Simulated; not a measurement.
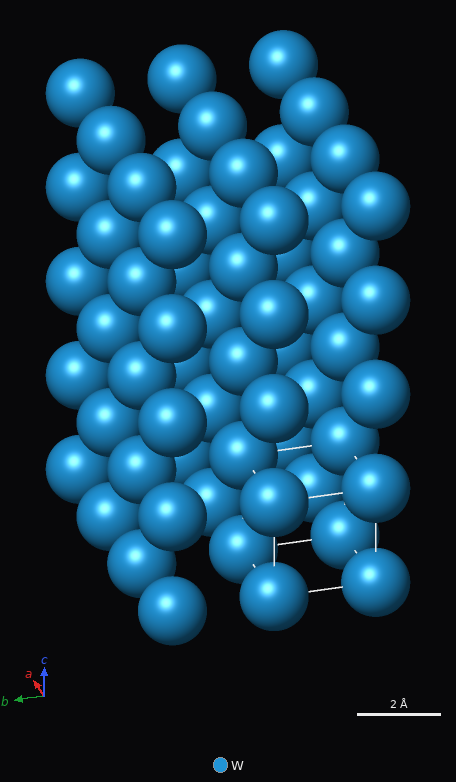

Fig. 1: The structure (spheres-only view of the cell of the calculation, repeated 3 × 2 × 4, seen at an oblique angle). An atom can appear more than once, as a periodic image.

# Run report: W, single-point calculation

The run: single-point calculation of W (Pm-3m, 1 atom in the cell). Method and program: DFT, PBEsol, plane waves, PAW, no spin polarisation.

Some settings of this run were made unusual or wrong on purpose.

## Output
```
band count auto-derived: 16 (N_el = 14.0; filled up to band 7; 11 by the electrons, moments and atoms)
Engine: dft, aarch64-unknown-linux-gnu
Pseudopotentials: kind: paw
Pseudopotential: W, paw, valence charge 14, recommended cutoff 420 eV (normal), W.paw
Functional definition: PBEsol
  exchange = pbesol_x
  correlation = pbesol_c
Crystal: 1 atoms, lattice volume = 16.881 Å³
Basis set: ecut = 420 eV, 341 PW (Γ), exchange–correlation on 36×36×36 points (8 copies of the dense FFT grid, shifted against one another)
Bands: 16, of which v1, the nominal top of the filled ones, is band 7 counted from 1 (6 counted from 0)
Symmetry: 48 space group operations
Space group: Pm-3m (ITA 221), of the structure as read, at distance tolerance 2.6e-5 Å
k-points: 165 of 4096
Non-local potential: W, projectors of the file, l = 0: 3, l = 1: 2, l = 2: 2, l = 3: 1
PAW form: soft (Blöchl's): semilocal exchange-correlation on the pseudo side does not see the compensation charge
PAW frozen core: W, regenerated for the run's functional, and the local potential with it (the file was generated under x = pbe(κ = 0.804, μ = 0.2195149727645171), c = pbe(β = 0.06672455060314922))
PAW one-centre angular grid: W, 590 points (default); XC on 64 Gauss nodes
Initial density: superposition of atomic densities (neutral atoms: chi_scale 0, normalization atom), corrected by the library's trained network
Initial wavefunctions: pseudopotential atomic-orbital guess
Functional: x = pbesol(κ = 0.804, μ = 0.12345679012345678), c = pbesol(β = 0.046)
SCF iter   1: F=—  HF=-10260.748783 eV  |F-HF|=—  |Δ(HF+E_count)|=         —  Δρ=3.16e-2  dr2=1.03e-1  ethr=1.77e-3  ⟨swp⟩=4.0  Hψ=12188  notcnv=0
preconditioner: auto → none  [metal: Δε(μ)=0.107 eV  Ē_g=16.848 eV  σ=5.000 eV  W_gap=0.01  n_scr=6 (ndim 8)  ℏωp=22.1 eV  f_vac=0.000  D(μ)=0.89/eV (n_scr^D=6)  sad-step TF]
SCF iter   2: F=—  HF=-10260.722348 eV  |F-HF|=—  |Δ(HF+E_count)|=   2.64e-2  Δρ=1.74e-2  dr2=3.05e-2  ethr=7.37e-4  ⟨swp⟩=1.0  Hψ=3960  notcnv=0
SCF iter   3: F=—  HF=-10260.711943 eV  |F-HF|=—  |Δ(HF+E_count)|=   1.04e-2  Δρ=9.98e-4  dr2=6.46e-5  ethr=2.18e-4  ⟨swp⟩=2.3  Hψ=3670  notcnv=0
SCF iter   4: F=—  HF=-10260.711970 eV  |F-HF|=—  |Δ(HF+E_count)|=   2.64e-5  Δρ=7.45e-5  dr2=7.51e-7  ethr=4.61e-7  ⟨swp⟩=2.2  Hψ=4161  notcnv=0
iter 5 did not close the SCF: its close was put off for the readings that it lacked (scf_convergence_deferred on its scf_iter line)
SCF iter   5: F=-10260.711970 eV  HF=-10260.711970 eV  |F-HF|=5.32e-9  |Δ(HF+E_count)|=   2.05e-7  Δρ=6.10e-6  dr2=7.71e-9  ethr=5.37e-9  ⟨swp⟩=2.4  Hψ=3540  notcnv=0
SCF iter   6: F=-10260.711970 eV  HF=-10260.711970 eV  |F-HF|=7.64e-11  |Δ(HF+E_count)|=   2.76e-9  Δρ=1.03e-6  dr2=1.26e-10  ethr=5.51e-11  ⟨swp⟩=2.8  Hψ=9894  notcnv=0
SCF 1 converged in 6 iterations: F = -10260.711970 eV  dr2 = 1.26e-10
  greatest PAW one-centre occupation: 1.000 electrons in one spin orbital (limit 2), on the W atom at site 0 (counted from 0), in its partial waves of l = 0
```

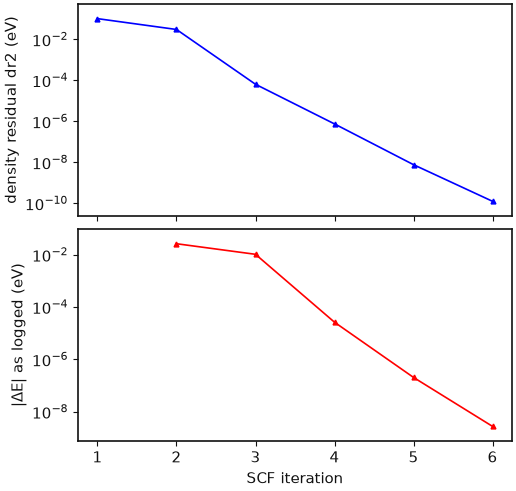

Fig. 2: Convergence of the self-consistent field: density residual dr2 and size of the energy change against the SCF iteration. The residual falls at every step.

```
SCF converged after 6 iterations
Free energy (F): -10260.711970 eV
Harris-Foulkes:  -10260.711970 eV  (|F-HF|=7.64e-11)
Internal energy: -10249.724200 eV  (E = F + TS)
E sigma→0 (E₀):  -10255.218085 eV
Entropy (-TS):   -10.987770 eV (-10987.770 meV/atom)
Fermi energy:    20.859292 eV
--- Per-component energies (eV) ---
  E_band       = -94.445163
  E_kinetic    = 459.465440
  E_local      = -713.484279  (includes V_loc(G=0)·N_el)
  E_nonlocal   = 8.662667
  E_hartree    = 259.346793
  E_xc         = -265.008732
  E_vxc        = -238.401982  (∫ρ·V_xc dr)
  E_paw        = -8438.120200  (= ΣΔE_a)
  E_vpaw       = -129.380862  (= ΣTr[D̂ρ^β])
  E_aug_tail   = -0.000071  (compensation charges beyond the density's cutoff)
  E_ewald      = -1560.807609
  E_core_change = 0.221792  (= ΣΔE_core)
  E_smearing   = -10.987770  (= −TS)
  E_closure    = 0.000000  (closes the sum)
  Σ components = -10260.711970   (vs F -10260.711970, Δ=0.00e0)
--- Forces (eV/Å), atoms counted from 1 ---
  atom   1  W      0.00000000    -0.00000000    -0.00000000
  max |Σ_I F_I| component: 2.57e-32 eV/Å
--- Stress (GPa, compression-positive) ---
       69.858936       0.000000       0.000000
        0.000000      69.858936       0.000000
        0.000000       0.000000      69.858936
  P = ⅓ Tr σ = 69.8589 GPa (698.589 kbar)
--- Band table (eV; the first three rows and the last of 165) ---
  k-point 0: bands = ["-52.5913", "-16.1810", "-16.1810", "-16.1810", "11.7962", "16.1789", "16.1789", "26.3670", "26.3670", "26.3670", "36.0965", "36.0965", "36.0965", "42.3372", "45.1069", "45.1069"]
  k-point 1: bands = ["-52.5861", "-16.2511", "-16.1752", "-16.1752", "11.9369", "16.2158", "16.3341", "26.1067", "26.1067", "26.3845", "35.3741", "36.4166", "36.4166", "42.9086", "43.4879", "45.5072"]
  k-point 2: bands = ["-52.5712", "-16.4475", "-16.1587", "-16.1587", "12.3295", "16.3227", "16.7952", "25.4424", "25.4424", "26.4348", "33.8804", "37.2486", "37.2486", "41.4290", "43.6550", "46.9924"]
  k-point 164: bands = ["-52.1873", "-17.4000", "-17.4000", "-17.4000", "16.5426", "16.5426", "16.5426", "27.8420", "29.7349", "29.7349", "33.5370", "33.5370", "33.5370", "44.1962", "44.1962", "44.1962"]
--- Löwdin populations: 1 site ---
  site symbol       q [e]
     0      W     13.8489
  spilling = 0.010796 (of n_electrons = 14.000000)
```

## File populations.tsv
```
# site	symbol	l	j	q
# orbitals = lowdin
# n_electrons = 14.000000
# spilling = 0.010796
0	W	0_5S	-	1.952073
0	W	0_6S	-	0.893968
0	W	1_5P	-	5.959963
0	W	2_5D	-	5.042857
```

This output came from the following input.

## Input
```yaml
crystal:
  lattice:
    - [2.5652717248, 0.0, 0.0]
    - [0.0, 2.5652717248, 0.0]
    - [0.0, 0.0, 2.5652717248]
  atoms:
    - { symbol: W, position: [0.0, 0.0, 0.0] }
kpoints:
  mp_grid: { grid: [16, 16, 16] }
scf:
  occupations: { method: gaussian, width: 5.0 }
  max_iter: 75
hamiltonian:
  xc: pbesol
  pseudopotentials: { kind: paw }
output:
  forces: true
  stress: true
  eigenvalues: true
  populations: true
```

Run as:
```bash
dft run input.yaml --threads 1 --pin off --max-ram 2048MiB --backend cpu --events-out ev --progress --plain --runs-dir out
```

## Outcome

| quantity | value |
| --- | --- |
| outcome | converged |
| space group (tolerance 0.01 Å) | Pm-3m (221) |
| electrons treated | 14 |
| free energy | −10260.7120 eV |
| Fermi energy | 20.859 eV |
| pressure | 69.86 GPa |
| largest force (length of the vector) | under 0.001 eV/Å |
| hardware | 1 thread of Arm Neoverse V1, 112 GiB of memory available, shared host |
| wall time | 3.6 s |
| peak memory | 0.29 GiB |

## What went wrong

A setting was made wrong on purpose: a smearing of electronvolts (`scf.occupations`). So wide a smearing fills empty bands and washes out gaps and moments. The run converged all the same; its numbers are those of the faulty input and shouldn't be used.
